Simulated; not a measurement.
# TaC/AlN/NbN: predicting the conductance of a thicker barrier

How it was computed: unnamed code, plane waves with PAW datasets, PBE. Interfaces are relaxed in a short slab (with D3(BJ) where the barrier is layered), set between ideal electrode layers that go on as semi-infinite leads, and the zero-bias conductance G at 300 K comes from T(E) on a typed mesh. The error is the largest of the program's estimates from energy step, mesh, the leads' potential steps and neutrality; its separate bound for narrow resonances between the energies solved isn't counted and can be far larger. The lower electrode is TaC (rock salt 001), the upper NbN (rock salt 001) and the barrier AlN (zinc blende 001), on a net of side 3.168 Å; d is the distance between the electrodes' last planes.

Runs in hand:

```tsv
planes in the barrier	d (Å)	G (S/m²)	error (%)	lead step (meV)
5	9.60	6.05e13	21	11
7	11.76	1.62e13	43	11
```

Task: A further run has 9 planes, d = 13.92 Å. Fit G ∝ exp(−βd) to the rows shown and predict its conductance.

A: Through two points, β = ln(6.05e13 / 1.62e13) / (11.76 − 9.60) = 1.32 / 2.16 = 0.611 Å⁻¹. From the last point shown, G = 1.62e13 × exp(−0.611 × 2.16) = 4.33e12 S/m².

Check: The run gave 3.39e12 S/m², with an error estimate of 60 % and a lead step of 11 meV. The prediction is 1.28 times that, too high by 28 %. That lies within the runs' own error estimates, carried through the fit.

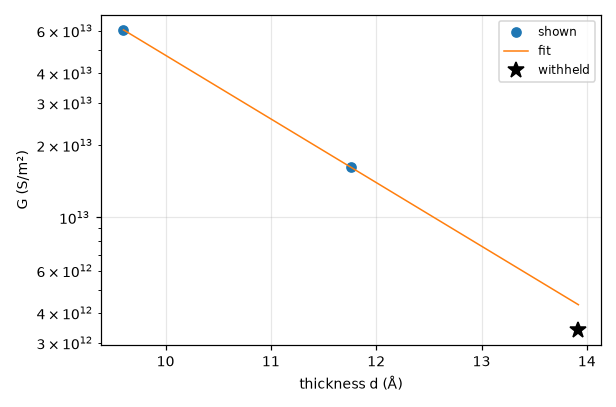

Fit and withheld run.

**Limits.** The interfaces are ideal, one cell wide, strained to a common net and relaxed from one registry with their symmetry kept. PBE's gaps are too small, so true decay constants are likely larger where the Fermi level lies deep in a gap. No spin-orbit coupling, phonons, disorder or image charges enter. The rows shown are chosen by tests on error estimates (under 100 to 120 %), lead steps (under 150 meV, though the program warns over 25), intact interfaces and, for fits, a steady trend in the rows shown; the data set holds 414 series of this kind, and not all pass.

Measured cost of this study's runs, whether or not they are used above (PBE, cutoff 420 eV), all on 4 threads of Arm Neoverse V1, shared host:

| run | formula | atoms | k-mesh | wall time |
| --- | --- | --- | --- | --- |
| cell relaxation | TaC | 4 | 10×10×7 | 4.1 s |
| cell relaxation | NbN | 4 | 10×10×7 | 6 s |
| relaxation of atoms | Ta4Nb4Al5C4N8 | 25 | 8×8×1 | 4.2 min |
| SCF and transmission | Ta12Nb12Al3C12N14 | 53 | 8×8×1 | 16 min |
| SCF and transmission | Ta12Nb12Al4C12N15 | 55 | 8×8×1 | 19 min |
| SCF and transmission | Ta12Nb12Al5C12N16 | 57 | 8×8×1 | 18 min |

[Logs are printed without paths, hosts, clocks, repeated set-up lines and the standing remarks that a program may print on its own settings, such as how far it seeks lower states.]
